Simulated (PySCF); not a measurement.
```xyz
8
charge 0, multiplicity 1
B    -1.0950    0.6441    0.3495
As    0.8163   -0.0820   -0.0951
H    -1.7951    0.5004   -0.6327
H    -0.6537    1.7172    0.6082
H    -1.3619    0.0270    1.4285
H     1.6971    0.1393    1.1666
H     1.3999   -1.3575   -0.5688
H     1.5638    0.9182   -0.9642
```

Geometry: a frame of a GFN2-xTB molecular-dynamics simulation, not a minimum.

Work out the structure from the coordinates.

The molecule is AsBH6. As SMILES it reads `[BH3-][AsH3+]`. It has no ring. Among its groups: B–H bond.

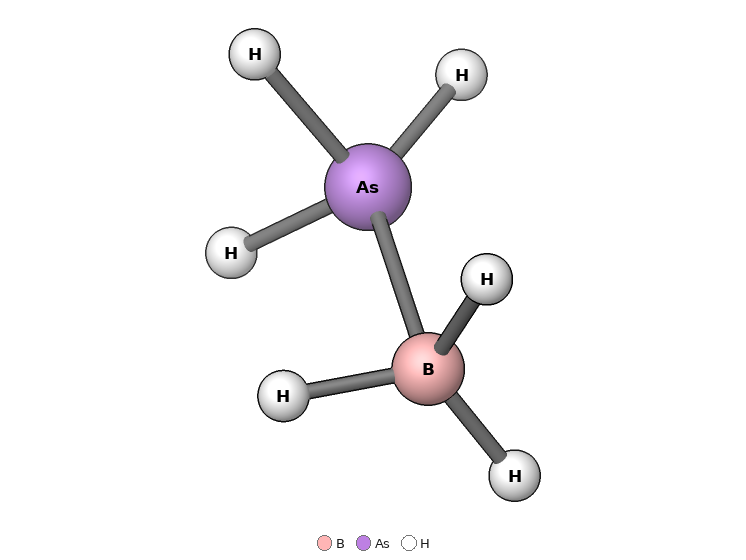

Cost: the PBE0/pcSseg-1 NMR shielding run behind this (8 atoms in its input) needed 8.9 s (wall time) on one thread (processor not recorded).
